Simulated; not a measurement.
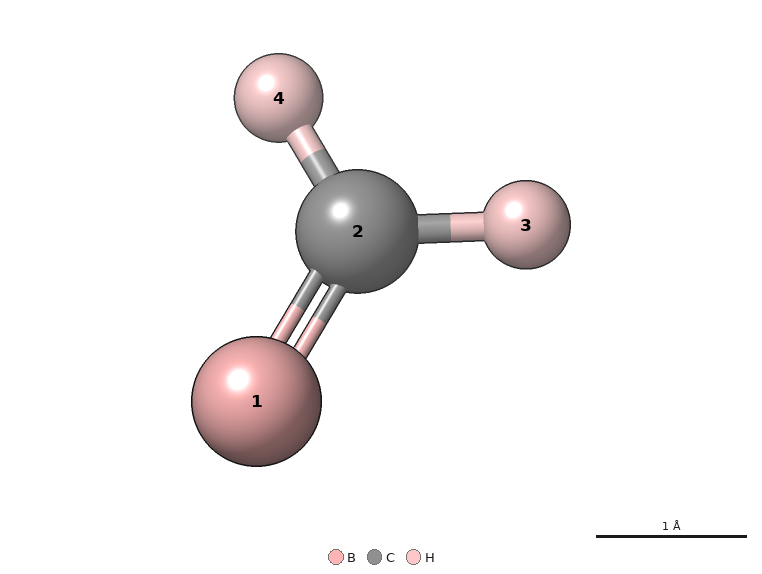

The picture comes from a calculation with the program.

Orthographic view. Depth is shown by fading: the farther an atom, the more it takes the colour of the background. The species is neutral and a spin doublet. Geometry: moved along internal coordinates away from the minimum.

Give the geometry as a Z-matrix, atoms in numerical order, with these reference atoms: 2 to 1; 3 to 2, 1; 4 to 2, 3, 1.

```
B  
C    1   1.382
H    2   1.128   1   121.6
H    2   1.086   3   116.9   1   180.0
```

Run time: the run behind this (4 atoms in its input) took 1.6 s (wall time) on 2 threads (processor not recorded). The program was a development build.
